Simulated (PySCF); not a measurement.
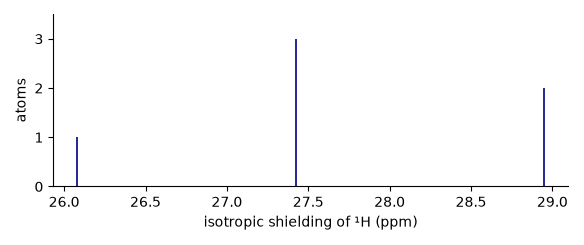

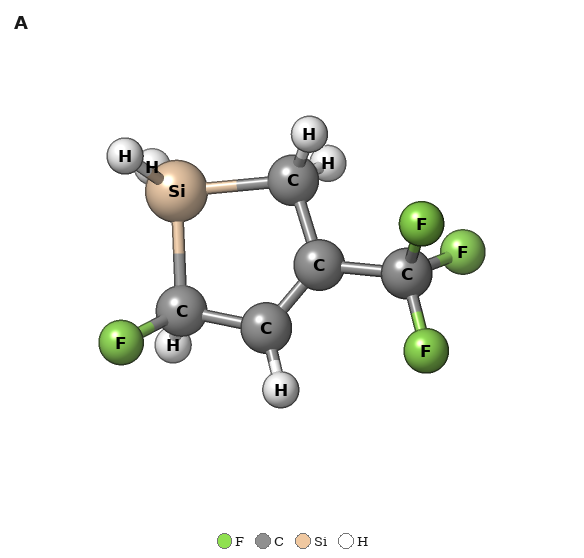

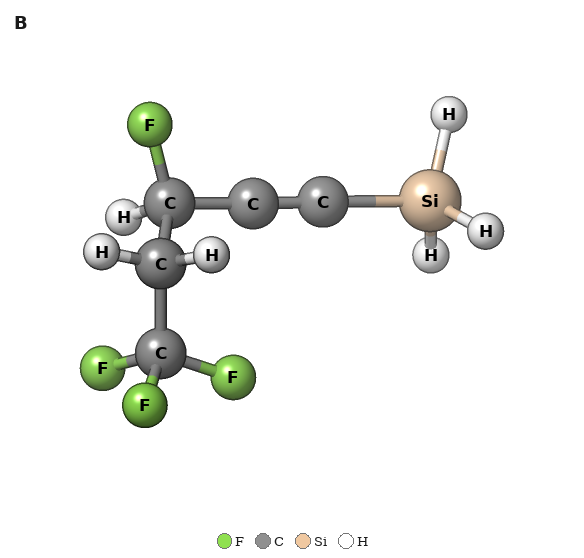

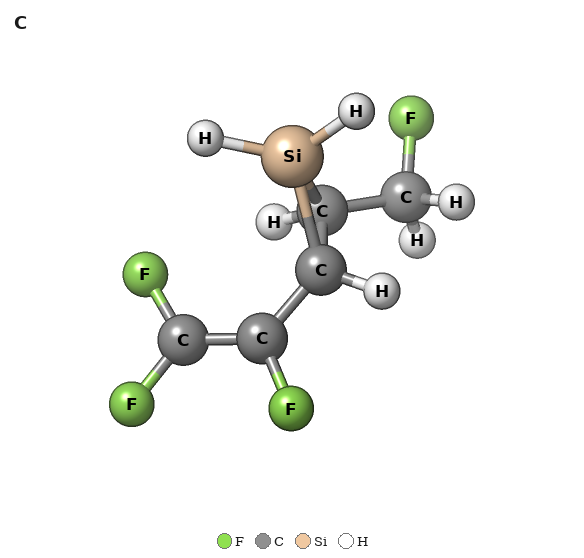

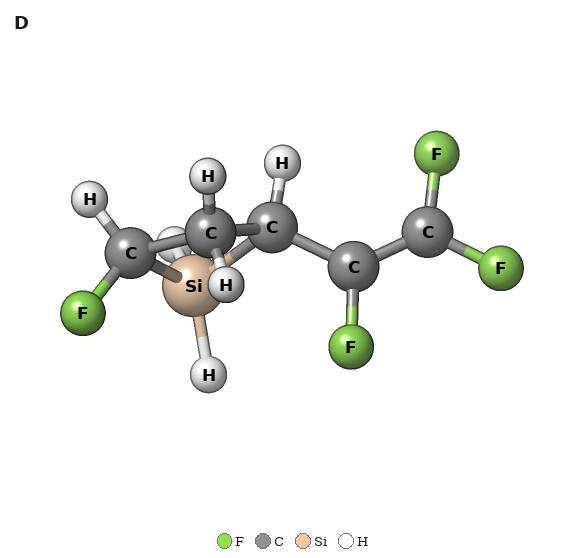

The sticks are computed shieldings of one of the molecules, for one fixed geometry (GFN2-xTB) with near-equal lines merged to their mean. Low shielding means a high chemical shift. Method: GIAO PBE0/pcSseg-1 NMR shielding, non-relativistic, gas phase (PySCF 2.14.0).

> Which molecule gives this pattern?

B, `F[C@@H](C#C[SiH3])CC(F)(F)F`. Its 6 H atoms give lines at 26.08, 27.42 (3 atoms), 28.95 (2 atoms) ppm.

The geometry is semi-empirical. Around Si such bond lengths and angles can be off by a tenth of an ångström or more and by several degrees, and values that hang on the shape move with them.

Timing: 4 timed runs behind this (PBE0/pcSseg-1 NMR shielding; inputs of 16 atoms) took 72 to 84 s of wall time each, on one thread of Arm Neoverse N1. The hosts were shared with other jobs.
